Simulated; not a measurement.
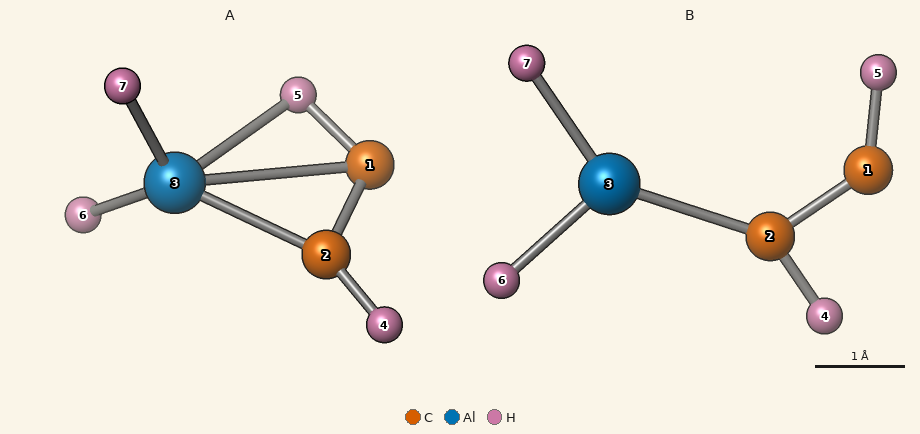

Two geometries of C2H4Al (charge −1), drawn at one scale. One is the start of a relaxation, the other its converged end. A ball-and-stick model, seen face on.

The calculation used RKS r2SCANh-D4/def2-SVP. Set-up: no spin polarisation; force threshold 0.02 eV/Å; at most 50 steps.

Q: Which of the two is the end point?

A: Structure A is the relaxed one. The run was meant to prepare an end point of a later path (hydrogen shift) calculation, from a guessed geometry; whether the relaxed structure still is that end point isn't judged here. After 16 accepted moves (17 points after the start) the energy has fallen by 2.137 eV. The largest force component goes from 3.2 to 0.012 eV/Å. The line search rejected the trial step at point 14 of the run, counted from 0. The atom that moves furthest after the best rigid fit is H5 (1.55 Å). Largest moves by element: H 1.55 Å, C 0.54 Å, Al 0.29 Å. Near-neighbour distances that change, for instance: Al3–H5 3.286 → 1.939 Å, C1–Al3 2.930 → 2.279 Å, C1–H5 1.106 → 1.179 Å, Al3–H7 1.656 → 1.622 Å. Bond angles that change, for instance: C1–C2–Al3 127.9° → 87.3°, C1–C2–H4 89.6° → 121.2°, C2–Al3–H7 142.6° → 123.4°. Among other motions, torsion angles change about C2–Al3 by about 90°.

Limits of the set-up: the basis has no diffuse functions, which an anion needs.

Run time: the r2SCANh-D4/def2-SVP relaxation behind this (7 atoms in its input) took 54 s (wall time) on one thread (processor not recorded). The command was `dft run input.yaml --threads 1 --pin off --max-ram 2048MiB --backend cpu --events-out ev --progress --plain --runs-dir out`. The program was a development build.
